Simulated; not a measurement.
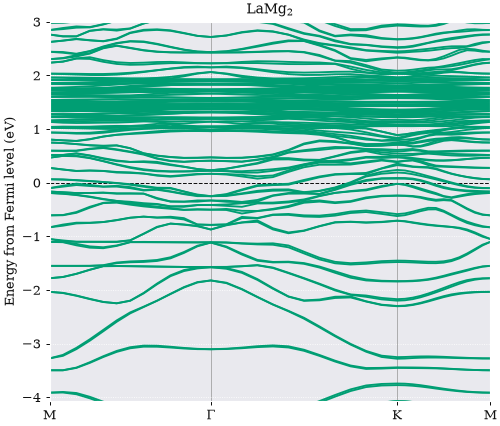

Band structure. Energies are counted from the Fermi level.

Structure: a (111) slab cut from LaMg2 (Fd-3m), ended by La above and Mg below, 12 atoms in the cell.

DFT PBE, spin-orbit coupling, plane waves, PAW, 6×6×1 k mesh, 420 eV cutoff, Gaussian smearing of 0.1 eV.

> Does this material conduct, going by its bands?

A metal: bands cross the Fermi level along this path.

> On which lines of the path do bands cross the Fermi level?

Bands cross the Fermi level on every line of the path.

> By band count a gap could open at this filling. What closes it?

The last band that the electron count would fill rises to 0.24 eV above the Fermi level at K, leaving holes there, and the next band dips to 0.25 eV below it at Γ, holding electrons: an overlap of 0.49 eV.

> Are there flat bands near the Fermi level?

35 bands within 1.5 eV of the Fermi level are narrower than 0.3 eV along the path; they lie between 0.2 and 1.5 eV and signal localised states.

> Which levels at M lie nearest to the Fermi level?

At M the nearest levels lie 0.10 eV below and 0.07 eV above the Fermi level.

Run time: the PBE single point with spin-orbit coupling behind this (12 atoms in its input) took 30 min on 4 threads of Arm Neoverse V1, with a peak memory of 9 GiB. Launch command: `dft run input.yaml --threads 4 --pin off --max-ram 10240MiB --backend cpu --events-out ev --progress --plain --runs-dir out`. The host was shared, and the program was a development build.
